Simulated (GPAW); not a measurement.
## Screening of a field by 1T-PbO2 monolayer

How does 1T-PbO2 monolayer screen a perpendicular field?

Main program and level: GPAW 26.7.0; GPAW, PAW setups; layer in a repeated cell with vacuum, relaxation of atoms and in-plane cell, in the first sound run; inputs show where later runs differ.

## (1) The structure

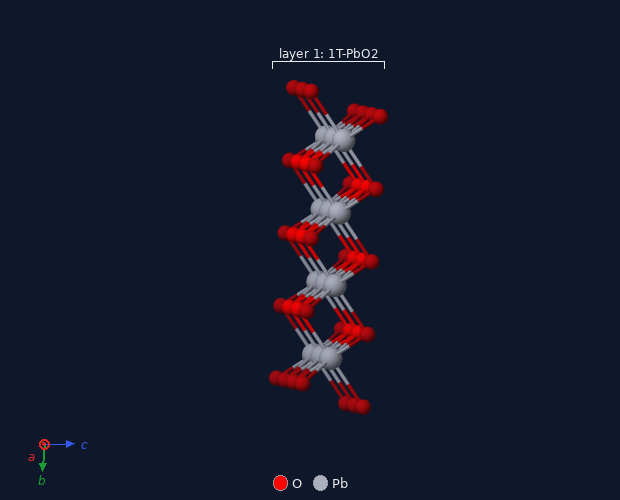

The cell as given, from the side, with the c axis across the page (oxygen red, lead light grey). 2×3×1 cells are drawn. Some periodic images of atoms are drawn too.

The cell holds 3 atoms: 2 O and 1 Pb. Its edges and angles: a = 2.874 Å, b = 2.874 Å, c = 20.211 Å, α = 90.0°, β = 90.0°, γ = 120.0°. Vacuum lies along c.

## (2) Relaxing the atoms

The atoms are relaxed first, since the surface dipole, and with it the work function, follows the positions of the outer layers.

File run.py:

```python
import json
import numpy as np
from ase import Atoms
from ase.filters import FrechetCellFilter
from ase.optimize import BFGS
from gpaw import GPAW, PW

slab = Atoms(
    ['O', 'Pb', 'O'],
    positions=[
        [1.43712, 0.82972, 9.00000],
        [0.00000, 0.00000, 10.10557],
        [-0.00000, 1.65944, 11.21114]],
    cell=[[2.87424, 0.0, 0.0], [-1.43712, 2.48917, 0.0], [0.0, 0.0, 20.2111]],
    pbc=[True, True, True])

slab.calc = GPAW(mode=PW(600), xc='PBE', kpts={'size': (12, 12, 1), 'gamma': True},
                 occupations={'name': 'fermi-dirac', 'width': 0.05}, nbands='200%',
                 convergence={'density': 1e-05}, maxiter=200,
                 symmetry={'tolerance': 1e-3}, txt='slab.txt')
result = {}
# The in-plane cell is free; stress needs a cell that repeats along all three vectors
path = []
opt = BFGS(FrechetCellFilter(slab, mask=[1, 1, 0, 0, 0, 1]), maxstep=0.2)
opt.attach(lambda: path.append((slab.get_potential_energy(), slab.positions.tolist(), slab.get_forces().tolist())))
result['relaxed'] = bool(opt.run(fmax=0.02, steps=45))
result['path'] = path
result['cell'] = slab.cell.tolist()
print('in-plane lattice', slab.cell.cellpar().round(4)[[0, 1, 5]])
energy = slab.get_potential_energy()
fermi = slab.calc.get_fermi_level()
v = slab.calc.get_electrostatic_potential().mean((0, 1)) - fermi
n = slab.calc.get_pseudo_density().mean((0, 1))
L = slab.cell[2, 2]
z = np.arange(len(v)) * L / len(v)
low, high = slab.positions[:, 2].min(), slab.positions[:, 2].max()
below, above = np.interp([low - 6.8, high + 6.8], z, v)
slopes = [np.interp(x, z, np.gradient(v, z)) for x in (low - 6.8, high + 6.8)]
eps = np.array([[slab.calc.get_eigenvalues(k, s) for k in range(len(slab.calc.get_ibz_k_points()))]
                for s in range(slab.calc.get_number_of_spins())]) - fermi
top, bottom = eps[eps < 0].max(), eps[eps > 0].min()
dipole = slab.get_dipole_moment()[2]
print(f'energy {energy:.4f} eV, Fermi level {fermi:.4f} eV, dipole {dipole:.5f} e A')
print(f'potential 6.8 A off the faces, from the Fermi level: lower {below:.4f} eV, upper {above:.4f} eV')
print(f'slope of the potential there: lower {slopes[0]:.5f}, upper {slopes[1]:.5f} eV/A')
print(f'nearest levels on the mesh: {top:.4f} and {bottom:.4f} eV')
print('magnetic moment', round(slab.get_magnetic_moment(), 3))
result.update(energy=energy, fermi=fermi, dipole=dipole, below=below, above=above, slopes=slopes, edges=[top, bottom],
              z=z.tolist(), v=v.tolist(), n=n.tolist(), positions=slab.positions.tolist(),
              forces=slab.get_forces(apply_constraint=False).tolist(), moments=slab.get_magnetic_moments().tolist())
json.dump(result, open('result.json', 'w'))
```

Launch:

```
$ OMP_NUM_THREADS=1 OPENBLAS_NUM_THREADS=1 python run.py
```

What it wrote:

```text
Step          Energy          fmax
BFGS:    0      -12.620608        8.304434
BFGS:    1      -14.649030        4.607368
BFGS:    2      -15.666535        1.888597
BFGS:    3      -15.933498        0.928411
BFGS:    4      -16.047695        1.050371
BFGS:    5      -16.140485        0.944741
BFGS:    6      -16.226813        0.603640
BFGS:    7      -16.265863        0.235424
BFGS:    8      -16.265345        0.044495
BFGS:    9      -16.262346        0.008270
in-plane lattice [  3.3581   3.3582 120.    ]
energy -16.2623 eV, Fermi level -4.5838 eV, dipole 0.00037 e A
potential 6.8 A off the faces, from the Fermi level: lower 7.3457 eV, upper 7.3441 eV
slope of the potential there: lower 0.00003, upper 0.00069 eV/A
nearest levels on the mesh: -0.8513 and 0.6541 eV
magnetic moment 0.0
```

Wall time 8.1 min (1 thread of Arm Neoverse V1, shared host); peak memory 0.51 GiB.

Numbers from this step:

- dipole along the normal: 3.68e-4 e·Å
- levels nearest the Fermi level on the mesh: -0.8513, 0.6541 eV from the Fermi level

Table of electrostatic potential energy of an electron (without an applied field's), less the Fermi level, planar mean by z:

```tsv
z (Å)	electrostatic potential energy of an electron (without an applied field's), less the Fermi level, planar mean (eV)
0	7.35
2	7.35
4	7.35
6	7.34
8	6.77
10	-21.8
12	6.10
14	7.34
16	7.34
18	7.34
20	7.35
```

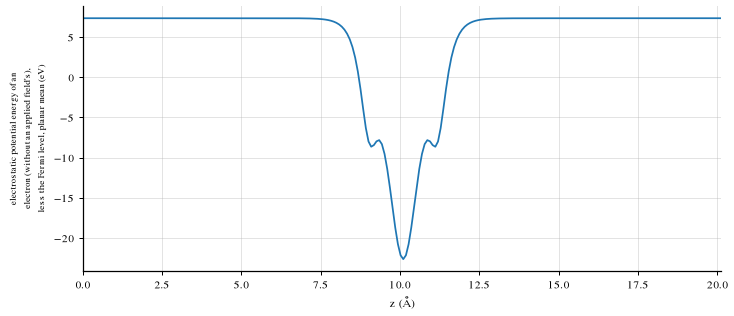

Electrostatic potential energy of an electron (without an applied field's), less the Fermi level, planar mean against z.

The pseudo valence density, planar mean oscillates, so the rows of the table below give means over windows of 1 Å about each position, cut where the curve ends. Its maxima inside the range that stand out by 2 % of the span (Å: e/Å³): 9.1: 0.806, 10.1: 1.34, 11.1: 0.806. Its minima: 9.4: 0.712, 10.8: 0.712.

Pseudo valence density, planar mean against z; means over each step:

```tsv
z (Å)	pseudo valence density, planar mean (e/Å³)
6	6.7e-5
7	0.00199
8	0.0752
9	0.650
10	1.04
11	0.733
12	0.154
13	0.00410
14	1.3e-4
```

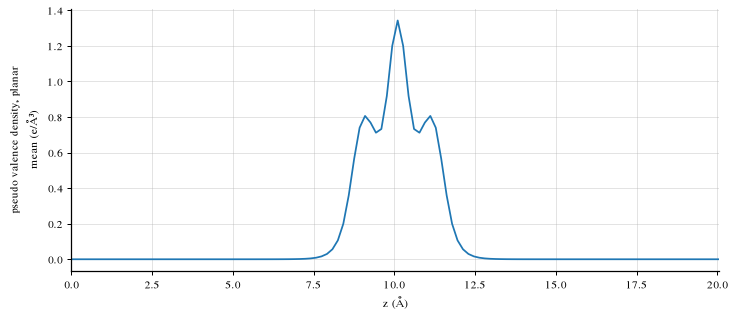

Pseudo valence density, planar mean, plotted against z.

The relaxation lowered the energy of the cell by 3.64 eV (energies extrapolated to zero smearing; the optimiser's log prints free energies). The largest force left on a free atom is 0.0038 eV/Å.

## (3) The slab's potential

The work function is the vacuum plateau of the electrostatic potential less the Fermi level; a dipole layer lets the two faces have plateaus of their own.

This step: GPAW, PAW setups; slab in vacuum (GPAW 26.7.0).

The cell differs from the one that the last finished run ended in (c 20.211 → 20.151 Å).

Edit run.py of step 2 so:

```diff
@@ -3,4 +3,2 @@
 from ase import Atoms
-from ase.filters import FrechetCellFilter
-from ase.optimize import BFGS
 from gpaw import GPAW, PW
@@ -10,21 +8,14 @@
     positions=[
-        [1.43712, 0.82972, 9.00000],
-        [0.00000, 0.00000, 10.10557],
-        [-0.00000, 1.65944, 11.21114]],
-    cell=[[2.87424, 0.0, 0.0], [-1.43712, 2.48917, 0.0], [0.0, 0.0, 20.2111]],
-    pbc=[True, True, True])
+        [1.67907, 0.96941, 9.00000],
+        [0.00000, 0.00000, 10.07529],
+        [0.00000, 1.93882, 11.15058]],
+    cell=[[3.35815, -0.0, 0.0], [-1.67907, 2.90825, 0.0], [0.0, 0.0, 20.1506]],
+    pbc=[True, True, False])
 
-slab.calc = GPAW(mode=PW(600), xc='PBE', kpts={'size': (12, 12, 1), 'gamma': True},
+slab.calc = GPAW(mode=PW(500), xc='PBE', kpts={'size': (12, 12, 1), 'gamma': True},
                  occupations={'name': 'fermi-dirac', 'width': 0.05}, nbands='200%',
                  convergence={'density': 1e-05}, maxiter=200,
+                 poissonsolver={'dipolelayer': 'xy'},
                  symmetry={'tolerance': 1e-3}, txt='slab.txt')
 result = {}
-# The in-plane cell is free; stress needs a cell that repeats along all three vectors
-path = []
-opt = BFGS(FrechetCellFilter(slab, mask=[1, 1, 0, 0, 0, 1]), maxstep=0.2)
-opt.attach(lambda: path.append((slab.get_potential_energy(), slab.positions.tolist(), slab.get_forces().tolist())))
-result['relaxed'] = bool(opt.run(fmax=0.02, steps=45))
-result['path'] = path
-result['cell'] = slab.cell.tolist()
-print('in-plane lattice', slab.cell.cellpar().round(4)[[0, 1, 5]])
 energy = slab.get_potential_energy()
```

What it wrote:

```text
energy -15.5957 eV, Fermi level -4.5802 eV, dipole -0.00019 e A
potential 6.8 A off the faces, from the Fermi level: lower 7.3502 eV, upper 7.3538 eV
slope of the potential there: lower -0.00062, upper 0.00062 eV/A
nearest levels on the mesh: -0.8466 and 0.6488 eV
magnetic moment 0.0
```

Wall time 48 s (1 thread); peak memory 0.23 GiB.

This step gave:

```yaml
dipole_along_the_normal: -1.92e-4 e·Å
levels_nearest_the_fermi_level_on_the_mesh: -0.8466, 0.6488 eV from the Fermi level
upper_work_function: 7.354 eV
lower_work_function: 7.350 eV
upper_ionisation_energy: 8.200 eV
```

The electrostatic potential energy of an electron (without an applied field's), less the Fermi level, planar mean by z:

```tsv
z (Å)	electrostatic potential energy of an electron (without an applied field's), less the Fermi level, planar mean (eV)
0	7.35
2	7.35
4	7.35
6	7.35
8	6.69
10	-22.1
12	6.24
14	7.35
16	7.35
18	7.35
20	7.35
```

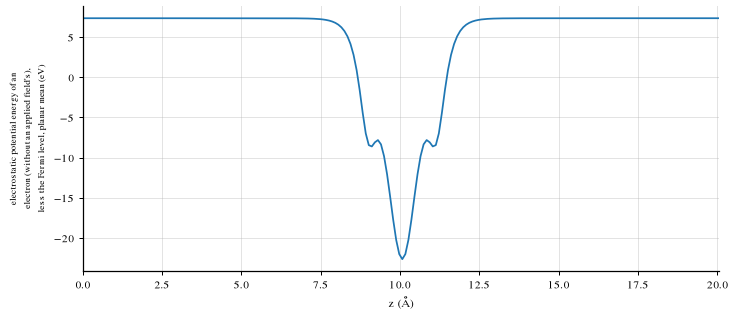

Electrostatic potential energy of an electron (without an applied field's), less the Fermi level, planar mean, plotted against z.

The pseudo valence density, planar mean oscillates, so the rows of the table below give means over windows of 2 Å about each position, cut where the curve ends. Its maxima inside the range that stand out by 2 % of the span (Å: e/Å³): 9.0: 0.799, 10.0: 1.29, 11.1: 0.799. Its minima: 9.4: 0.713, 10.7: 0.713.

The pseudo valence density, planar mean by z; means over each step:

```tsv
z (Å)	pseudo valence density, planar mean (e/Å³)
4	0
6	2.1e-4
8	0.185
10	0.902
12	0.244
14	3.5e-4
16	0
```

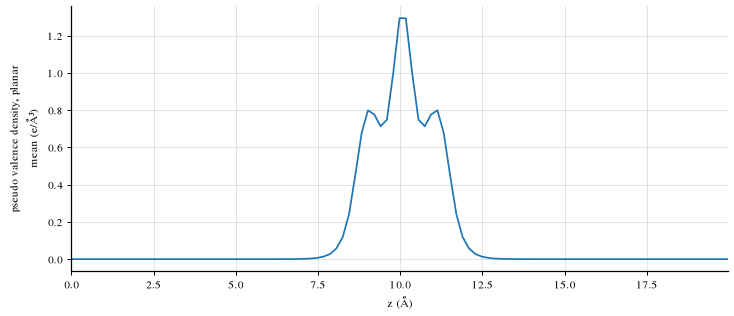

Pseudo valence density, planar mean against z.

Force by atom:

```tsv
atom	x (eV/Å)	y (eV/Å)	z (eV/Å)	size
O1	0.0000	0.0000	-0.0575	0.0575
Pb2	0.0000	0.0000	0.0000	0.0000
O3	0.0000	0.0000	0.0575	0.0575
```

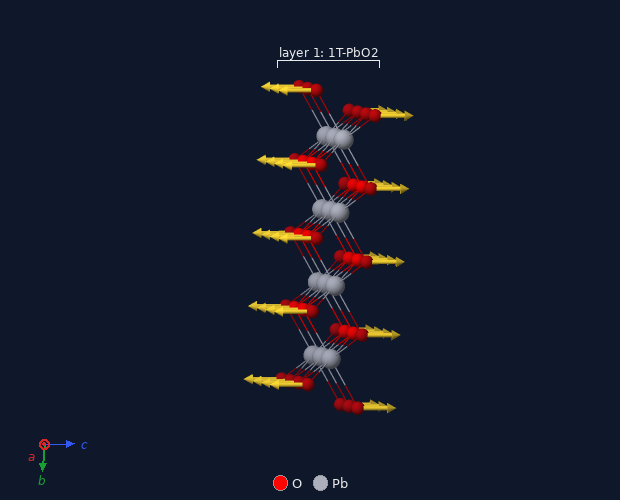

Force as arrows, the longest 0.0575 eV/Å. 2×3×1 cells are drawn. Some periodic images of atoms are drawn too.

The layer is gapped, so the Fermi level lies somewhere inside the gap, set by smearing and numerics, and these work functions are no property of the material; the band edges below the vacuum level are. The potential is flat to 6.2e-4 eV/Å where it is read, so the vacuum is wide enough.

## (4) Field on

A uniform field along the normal polarises the slab; the atoms stay fixed, so this is the electronic response alone.

Edit run.py of step 3 so:

```diff
@@ -4,2 +4,3 @@
 from gpaw import GPAW, PW
+from gpaw.external import ConstantElectricField
 
@@ -18,2 +19,3 @@
                  poissonsolver={'dipolelayer': 'xy'},
+                 external=ConstantElectricField(-0.2, [0, 0, 1]),
                  symmetry={'tolerance': 1e-3}, txt='slab.txt')
```

What it wrote:

```text
energy -15.5992 eV, Fermi level -4.5812 eV, dipole -0.03439 e A
potential 6.8 A off the faces, from the Fermi level: lower 7.0348 eV, upper 7.6719 eV
slope of the potential there: lower -0.00062, upper 0.00062 eV/A
nearest levels on the mesh: -0.8461 and 0.6487 eV
magnetic moment 0.0
```

The job ended after 3.1 min (1 thread; peak memory 0.44 GiB).

This step gave:

* dipole along the normal: -0.03439 e·Å
* levels nearest the Fermi level on the mesh: -0.8461, 0.6487 eV from the Fermi level
* potential below the slab, the applied field's own ramp left out: 7.035 eV from the Fermi level
* potential above the slab, the applied field's own ramp left out: 7.672 eV from the Fermi level

Table of electrostatic potential energy of an electron (without an applied field's), less the Fermi level, planar mean by z:

```tsv
z (Å)	electrostatic potential energy of an electron (without an applied field's), less the Fermi level, planar mean (eV)
0	7.35
2	7.03
4	7.03
6	7.03
8	6.40
10	-22.2
12	6.53
14	7.67
16	7.67
18	7.67
20	7.49
```

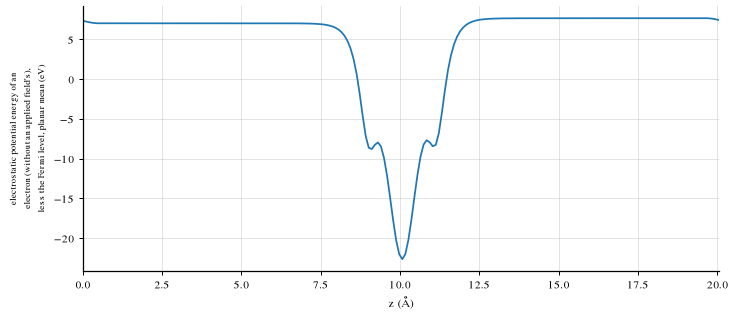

Electrostatic potential energy of an electron (without an applied field's), less the Fermi level, planar mean, plotted against z.

Force by atom:

```tsv
atom	x (eV/Å)	y (eV/Å)	z (eV/Å)	size
O1	0.000	0.000	0.000	0.000
Pb2	0.000	0.000	-0.119	0.119
O3	0.000	0.000	0.116	0.116
```

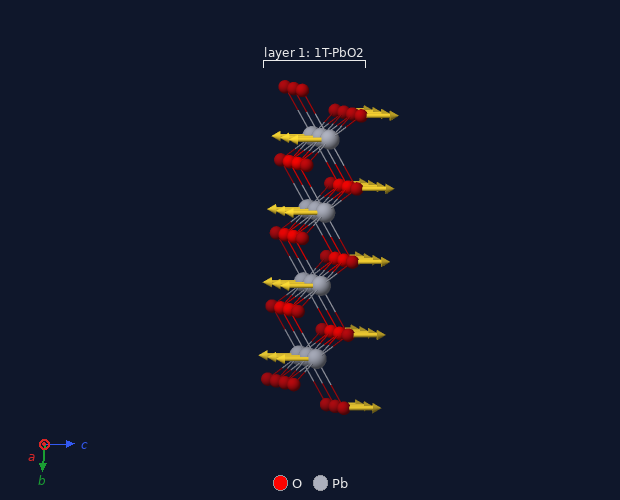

Force as arrows, the longest 0.119 eV/Å. 2×3×1 cells are drawn. Some periodic images of atoms are drawn too.

The dipole is now -0.0344 e Å, against -1.9e-4 in the run without a field.

## (5) In a field

Edit run.py of step 4 so:

```diff
@@ -19,3 +19,3 @@
                  poissonsolver={'dipolelayer': 'xy'},
-                 external=ConstantElectricField(-0.2, [0, 0, 1]),
+                 external=ConstantElectricField(-0.1, [0, 0, 1]),
                  symmetry={'tolerance': 1e-3}, txt='slab.txt')
```

What it wrote:

```text
energy -15.5966 eV, Fermi level -4.5805 eV, dipole -0.01719 e A
potential 6.8 A off the faces, from the Fermi level: lower 7.1932 eV, upper 7.5117 eV
slope of the potential there: lower -0.00062, upper 0.00062 eV/A
nearest levels on the mesh: -0.8464 and 0.6489 eV
magnetic moment 0.0
```

Wall time 2.9 min (1 thread); peak memory 0.44 GiB.

This step gave:

- dipole along the normal: -0.01719 e·Å
- levels nearest the Fermi level on the mesh: -0.8464, 0.6489 eV from the Fermi level
- potential below the slab, the applied field's own ramp left out: 7.193 eV from the Fermi level
- potential above the slab, the applied field's own ramp left out: 7.512 eV from the Fermi level

Table of electrostatic potential energy of an electron (without an applied field's), less the Fermi level, planar mean by z:

```tsv
z (Å)	electrostatic potential energy of an electron (without an applied field's), less the Fermi level, planar mean (eV)
0	7.35
1	7.19
2	7.19
3	7.19
4	7.19
5	7.19
6	7.19
7	7.17
8	6.55
9	-8.24
10	-22.2
11	-8.34
12	6.39
13	7.47
14	7.51
15	7.51
16	7.51
17	7.51
18	7.51
19	7.51
20	7.42
```

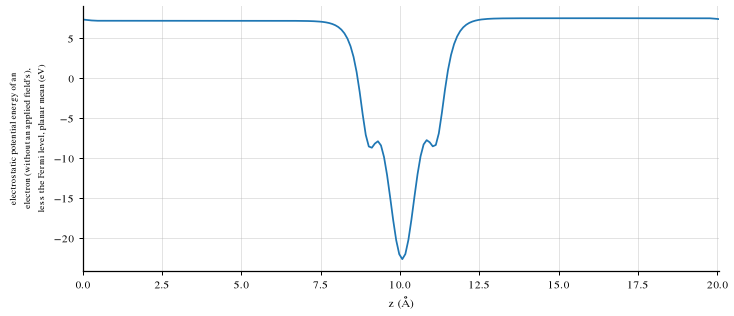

Electrostatic potential energy of an electron (without an applied field's), less the Fermi level, planar mean against z.

Force by atom:

```tsv
atom	x (eV/Å)	y (eV/Å)	z (eV/Å)	size
O1	-0.0004	0.0003	-0.0286	0.0286
Pb2	-0.0001	-0.0001	-0.0594	0.0594
O3	0.0004	-0.0002	0.0867	0.0867
```

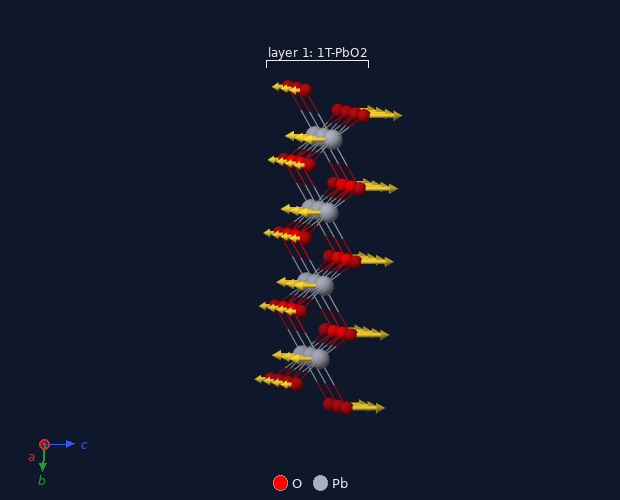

Force as arrows, the longest 0.0867 eV/Å. 2×3×1 cells are drawn. Some periodic images of atoms are drawn too.

The dipole is now -0.0172 e Å, against -1.9e-4 in the run without a field.

## (6) In a field

Edit run.py of step 5 so:

```diff
@@ -19,3 +19,3 @@
                  poissonsolver={'dipolelayer': 'xy'},
-                 external=ConstantElectricField(-0.1, [0, 0, 1]),
+                 external=ConstantElectricField(-0.05, [0, 0, 1]),
                  symmetry={'tolerance': 1e-3}, txt='slab.txt')
```

What it wrote:

```text
energy -15.5960 eV, Fermi level -4.5803 eV, dipole -0.00860 e A
potential 6.8 A off the faces, from the Fermi level: lower 7.2725 eV, upper 7.4318 eV
slope of the potential there: lower -0.00062, upper 0.00062 eV/A
nearest levels on the mesh: -0.8465 and 0.6489 eV
magnetic moment 0.0
```

The job ended after 2.9 min (1 thread; peak memory 0.44 GiB).

## (7) Field on

Edit run.py of step 6 so:

```diff
@@ -19,3 +19,3 @@
                  poissonsolver={'dipolelayer': 'xy'},
-                 external=ConstantElectricField(-0.05, [0, 0, 1]),
+                 external=ConstantElectricField(0.05, [0, 0, 1]),
                  symmetry={'tolerance': 1e-3}, txt='slab.txt')
```

What it wrote:

```text
energy -15.5960 eV, Fermi level -4.5803 eV, dipole 0.00860 e A
potential 6.8 A off the faces, from the Fermi level: lower 7.4318 eV, upper 7.2726 eV
slope of the potential there: lower -0.00062, upper 0.00062 eV/A
nearest levels on the mesh: -0.8465 and 0.6489 eV
magnetic moment 0.0
```

Run time: 2.8 min. Hardware: 1 thread; peak memory 0.44 GiB.

The electrostatic potential energy of an electron (without an applied field's), less the Fermi level, planar mean by z:

```tsv
z (Å)	electrostatic potential energy of an electron (without an applied field's), less the Fermi level, planar mean (eV)
0	7.35
2	7.43
4	7.43
6	7.43
8	6.77
10	-22.1
12	6.17
14	7.27
16	7.27
18	7.27
20	7.32
```

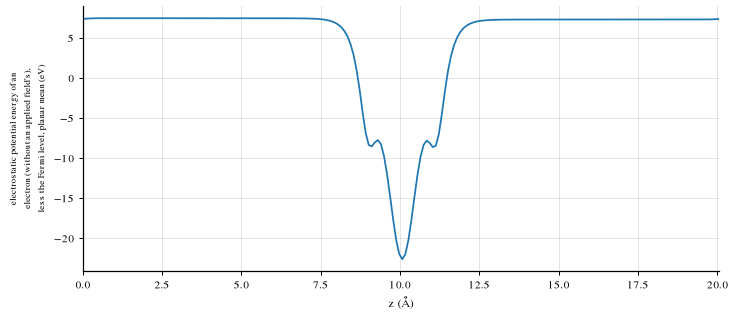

Electrostatic potential energy of an electron (without an applied field's), less the Fermi level, planar mean against z.

## (8) Field on

Edit run.py of step 7 so:

```diff
@@ -19,3 +19,3 @@
                  poissonsolver={'dipolelayer': 'xy'},
-                 external=ConstantElectricField(0.05, [0, 0, 1]),
+                 external=ConstantElectricField(0.1, [0, 0, 1]),
                  symmetry={'tolerance': 1e-3}, txt='slab.txt')
```

What it wrote:

```text
energy -15.5966 eV, Fermi level -4.5805 eV, dipole 0.01719 e A
potential 6.8 A off the faces, from the Fermi level: lower 7.5117 eV, upper 7.1932 eV
slope of the potential there: lower -0.00062, upper 0.00062 eV/A
nearest levels on the mesh: -0.8464 and 0.6489 eV
magnetic moment 0.0
```

The job ended after 2.8 min (1 thread; peak memory 0.44 GiB).

The dipole is now 0.0172 e Å, against -1.9e-4 in the run without a field.

[end of part 1 of 2]

[Logs are printed without paths, hosts, clocks, repeated set-up lines and the standing remarks that a program may print on its own settings, such as how far it seeks lower states.]

[Hosts, paths, dates, database ids (printed as entryN), source tags and the programs' standing remarks are cut or masked in the printed files.]
